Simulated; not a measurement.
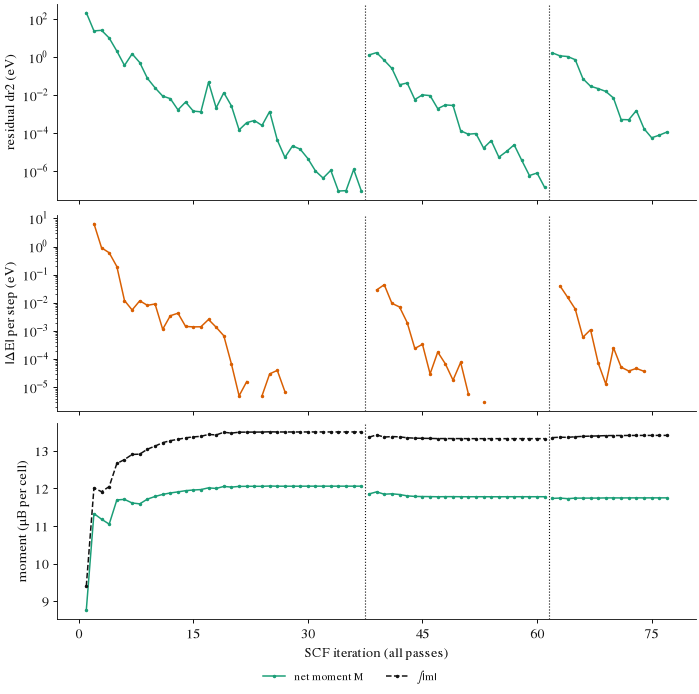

The plot shows the SCF iterations of a calculation: density residual dr2, step-to-step change of the Harris–Foulkes energy, magnetic moments. Each stretch between dotted lines is the SCF of one geometry step of a relaxation. Energy differences below 3 × 10⁻⁶ eV aren't drawn. dr2 is the charge part; the magnetisation has a residual of its own.

System: Co4Ru (P1, 10 atoms in the cell).
Method: DFT PBE, scalar-relativistic, plane waves, PAW; cutoff 420 eV, 12×12×1 k-mesh, Gaussian smearing of 0.2 eV, collinear spins.

### Did the calculation converge?

It did not finish: the time limit cut it off after 77 iterations in all. There are 3 passes, of 37, 24 and 16 iterations. In pass 3, the residual comes down slowly and unevenly, and has reached only 1.2 × 10⁻⁴ when the run stops. The program keeps the magnetisation out of the quasi-Newton mixer until iteration 15 and then restarts the mixer with it.

### What happens to the magnetisation?

The net moment goes from 8.8 to 11.8 μB per cell, though in an unconverged run this needn't be final.

The PBE cell relaxation behind this (10 atoms in its input) was stopped at its time limit after 9.5 min of wall time on one thread of Intel Xeon 6975P-C (Granite Rapids), with a peak memory of 1.5 GiB. The host was shared with other jobs. The program was a development build.
